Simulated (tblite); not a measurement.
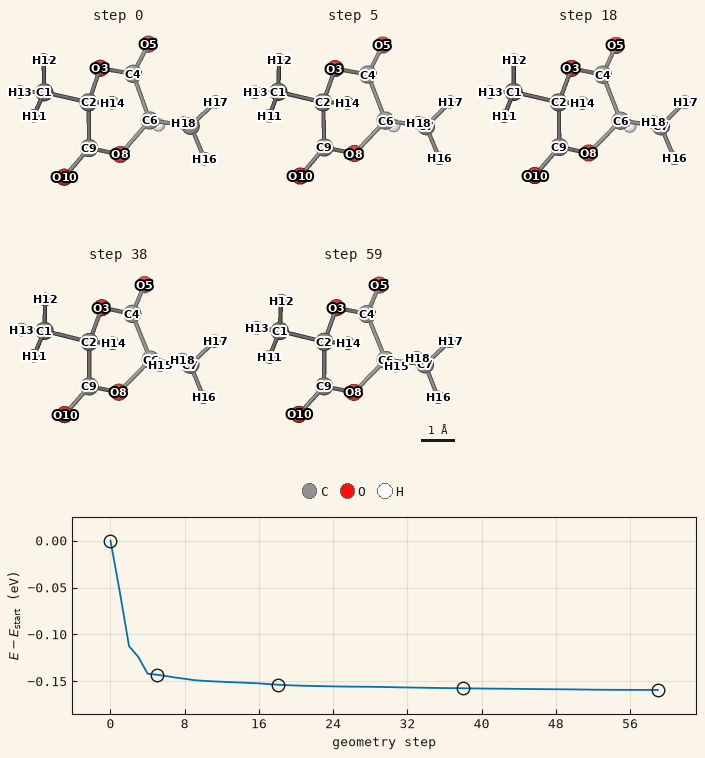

Frames of a relaxation of C$_{6}$H$_{8}$O$_{4}$, marked on the history of the run. The picture is a ball-and-stick view, seen at a tilt.

The calculation used tblite 0.8.0, GFN2-xTB geometry optimisation, gas phase. 

**What happens along the run?**

The energy falls by 0.159 eV in 59 geometry steps. The atom that moves furthest after the best rigid fit is O5 (0.18 Å). Largest moves by element: O 0.18 Å, H 0.15 Å, C 0.07 Å. Near-neighbour distances that change, for instance: C9–O10 1.230 → 1.197 Å, O3–C4 1.345 → 1.330 Å, C1–H11 1.098 → 1.086 Å, C4–O5 1.208 → 1.197 Å. Among the angles between lasting bonds that change: C4–C6–O8 117.6° → 112.4°, C2–C1–H11 112.7° → 109.2°, C6–C7–H17 111.9° → 109.0°. Cost: 0.41 s on 1 thread of AMD EPYC 7R43 64-Core Processor, on a shared host. From step 0 to 5: O10 moves most (0.05 Å), energy −0.143 eV. From step 5 to 18: O5 moves most (0.07 Å), energy −0.011 eV. From step 18 to 38: O and H atoms move most (0.06 Å), energy −0.004 eV. From step 38 to 59: H12 moves most (0.09 Å), energy −0.002 eV.

| step | E − E(0), eV |
| --- | --- |
| 0 | 0.0000 |
| 1 | -0.0544 |
| 2 | -0.1125 |
| 3 | -0.1240 |
| 4 | -0.1418 |
| 5 | -0.1429 |
| 6 | -0.1443 |
| 7 | -0.1460 |
| 8 | -0.1472 |
| 9 | -0.1487 |
| 10 | -0.1494 |
| 13 | -0.1509 |
| 15 | -0.1516 |
| 18 | -0.1535 |
| 20 | -0.1544 |
| 23 | -0.1551 |
| 25 | -0.1555 |
| 28 | -0.1558 |
| 31 | -0.1563 |
| 33 | -0.1567 |
| 36 | -0.1571 |
| 38 | -0.1574 |
| 41 | -0.1577 |
| 44 | -0.1580 |
| 46 | -0.1583 |
| 49 | -0.1585 |
| 51 | -0.1587 |
| 54 | -0.1590 |
| 56 | -0.1591 |
| 59 | -0.1591 |
